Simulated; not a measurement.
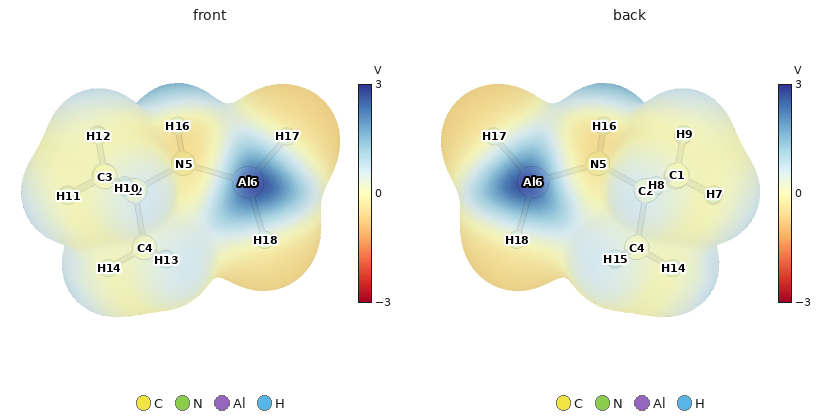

The picture shows: C4H12AlN (SMILES CC(C)(C)[NH][AlH2]). The electrostatic potential painted on the density surface at 0.002 e/bohr³, seen from the front and from behind; red is negative and blue positive.

Geometry: PBE0-D4/def2-TZVP.

Level of theory: RKS PBE0-D4/def2-TZVPP.

| atom | x (Å) | y (Å) | z (Å) |
| --- | --- | --- | --- |
| C | -0.2613 | -1.7198 | 0.1917 |
| C | 0.1993 | -0.2861 | -0.0718 |
| C | 1.7267 | -0.2460 | -0.1208 |
| C | -0.3627 | 0.1898 | -1.4027 |
| N | -0.2774 | 0.5832 | 0.9967 |
| Al | -1.3247 | 2.0093 | 1.0778 |
| H | 0.0978 | -2.4005 | -0.5848 |
| H | -1.3520 | -1.7696 | 0.2208 |
| H | 0.1199 | -2.0760 | 1.1530 |
| H | 2.0744 | 0.7705 | -0.3176 |
| H | 2.1157 | -0.9044 | -0.9020 |
| H | 2.1510 | -0.5704 | 0.8338 |
| H | -0.0458 | 1.2129 | -1.6210 |
| H | -0.0137 | -0.4529 | -2.2135 |
| H | -1.4556 | 0.1676 | -1.3995 |
| H | 0.0922 | 0.2749 | 1.8880 |
| H | -1.5285 | 2.5944 | 2.5369 |
| H | -1.9926 | 2.6344 | -0.2130 |

**Where is the surface potential most negative and most positive?**

The most negative region (about −0.6 V, or −14 kcal/mol for a unit charge) lies over H17 and H18, the most positive (about +2.6 V, or +60 kcal/mol for a unit charge) over Al6.

The PBE0-D4/def2-TZVPP single point behind this (18 atoms in its input) took 7.5 s of wall time on 4 threads of Arm Neoverse V1. Launch command: `dft run in.yaml --threads 4 --pin off --events-out ev --progress --plain --max-ram 11315MiB`. The host was shared with other jobs. The program was a development build.
